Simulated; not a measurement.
**C2H8KNSn: density, localisation and related maps**

Input

```
crystal:
  periodic: [false, false, false]
  atoms:
    - {symbol: C, position_ang: [-2.911825, -1.094475, 1.818469]}
    - {symbol: C, position_ang: [-2.255038, -1.604772, 0.536676]}
    - {symbol: K, position_ang: [-0.346677, -0.672429, 3.730046]}
    - {symbol: "N", position_ang: [0.267294, 0.248422, 1.380992]}
    - {symbol: Sn, position_ang: [0.017881, -1.796193, 0.424043]}
    - {symbol: H, position_ang: [-2.545422, -0.086625, 2.095133]}
    - {symbol: H, position_ang: [-4.012460, -0.999731, 1.746847]}
    - {symbol: H, position_ang: [-2.724255, -1.782002, 2.666662]}
    - {symbol: H, position_ang: [-2.534223, -0.949559, -0.308493]}
    - {symbol: H, position_ang: [-2.651744, -2.604340, 0.286377]}
    - {symbol: H, position_ang: [0.072625, -2.559627, 2.141241]}
    - {symbol: H, position_ang: [-0.377916, 0.859428, 0.867596]}
    - {symbol: H, position_ang: [1.187954, 0.583145, 1.081178]}
basis:
  gaussian: {orbitals: def2-SVPD}
output: {forces: true, orbitals: {seedname: orbitals}}
hamiltonian: {xc: pbe0}
```

Run with:

```sh
dft run input.yaml --threads 2 --pin off --max-ram 4350MiB --events-out events.jsonl --progress --plain --runs-dir runs
```

Geometry: B3LYP-D3(BJ)/def2-SVP; core potentials replace the inner electrons of Sn.

Theory: isolated molecule in a Gaussian basis; Kohn-Sham density functional theory, functional PBE0.

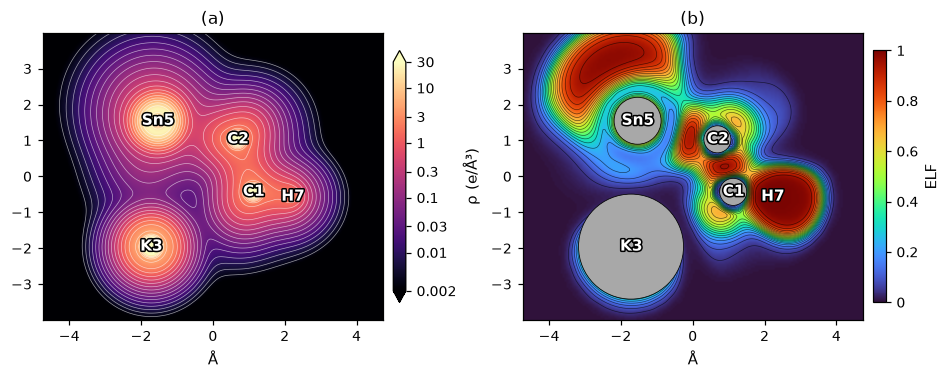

Figure 1. (a) electron density; (b) ELF on the plane of atoms K3, C1 and H7. Grey discs cover the atomic cores in the ELF map.

Question: What does the map show?

Answer: Atoms in the plane: C, K, Sn and H. C–C (1.53 Å): the density is about 1.6 e/Å³ at the midpoint; the ELF peaks at about 0.95 between the atoms; a covalent bond. C–Sn (2.28 Å): ρ is about 0.54 e/Å³ halfway; the ELF peaks at about 0.95 in the valence shell of C, 0.7 Å from its nucleus, and drops to about 0.15 between the two atoms. C–K (3.23 Å): ρ is about 0.05 e/Å³ halfway; the ELF is about 0 at the midpoint. C–H (1.11 Å): the density is about 1.9 e/Å³ at the midpoint; the ELF climbs to about 1 towards the hydrogen, as it does in any bond to H; an ordinary covalent bond to hydrogen.

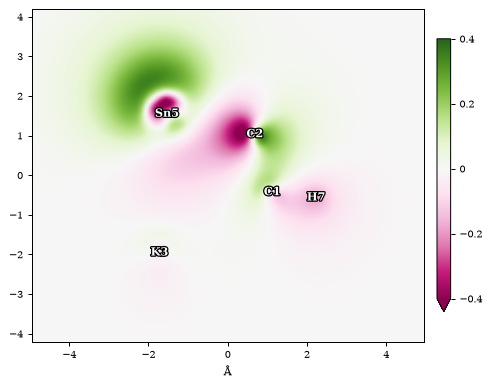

Figure 2. The HOMO on the plane of atoms K3, C1 and H7 (values in Å⁻³ᐟ²; the overall sign is arbitrary).

Question: Describe this orbital and give its energy.

Answer: Its weight (Hirshfeld) is mainly on Sn5 (about 60 %), C2 (about 10 %), N4 (about 10 %) and H11 (about 5 %). Its energy is −4.48 eV.

The run behind this (13 atoms in its input) needed 8.4 s of wall time on 2 threads of Arm Neoverse V2. The host was shared, so the time is rough. The program was a development build.
